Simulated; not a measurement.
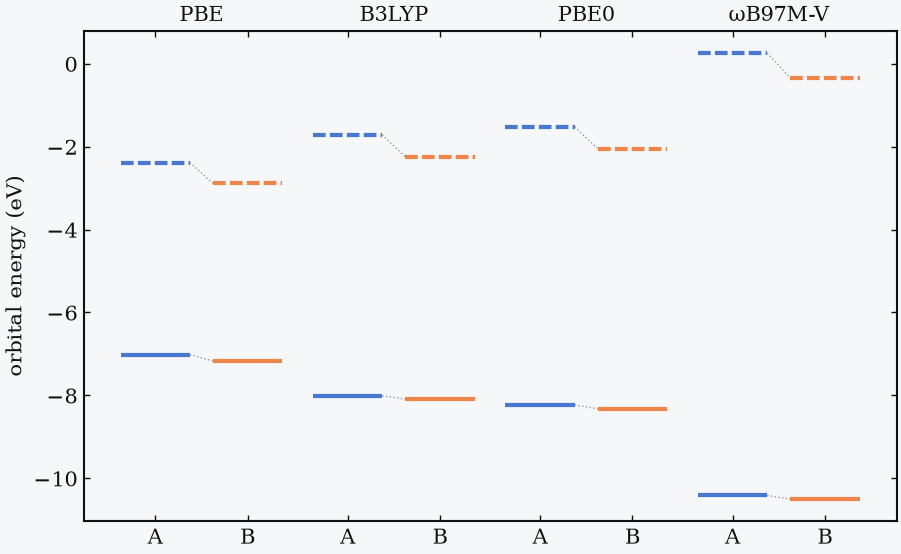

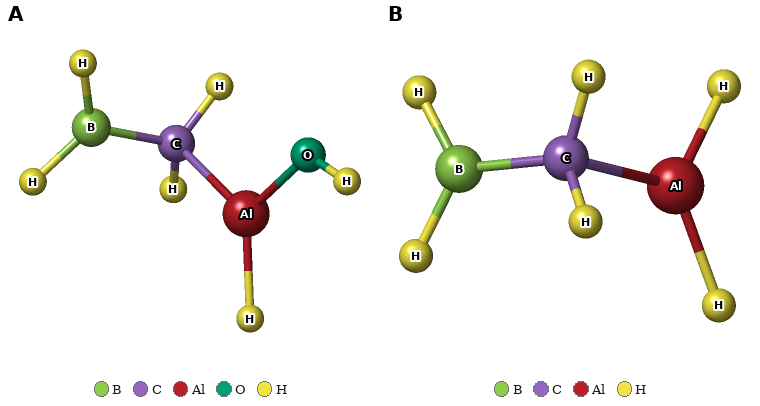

One change: A, CH₆AlBO (SMILES B[CH2][AlH][OH]), becomes B, CH₆AlB (SMILES B[CH2][AlH2]). OH on Al is replaced by H. HOMO (solid) and LUMO (dashed) computed in def2-TZVPP at PBE0-D4/def2-TZVP geometries, both minima by their frequencies, gas phase. Empty levels above zero depend strongly on the basis.

What does the change do to HOMO and LUMO?

PBE: the HOMO falls by 0.15 eV, the LUMO falls by 0.50 eV, and the separation goes from 4.63 to 4.28 eV. B3LYP: the HOMO falls by 0.08 eV, the LUMO falls by 0.54 eV, and the separation goes from 6.30 to 5.84 eV. PBE0: the HOMO falls by 0.09 eV, the LUMO falls by 0.53 eV, and the separation goes from 6.71 to 6.27 eV. ωB97M-V: the HOMO falls by 0.09 eV, the LUMO falls by 0.60 eV, and the separation goes from 10.67 to 10.16 eV.

Do the functionals agree on the effect?

They agree on the direction for both levels; the HOMO shift lies between −0.15 and −0.08 eV and the LUMO shift between −0.60 and −0.50 eV, while the separations themselves differ by up to 6.0 eV between functionals.

Note: one conformer of each flexible molecule.
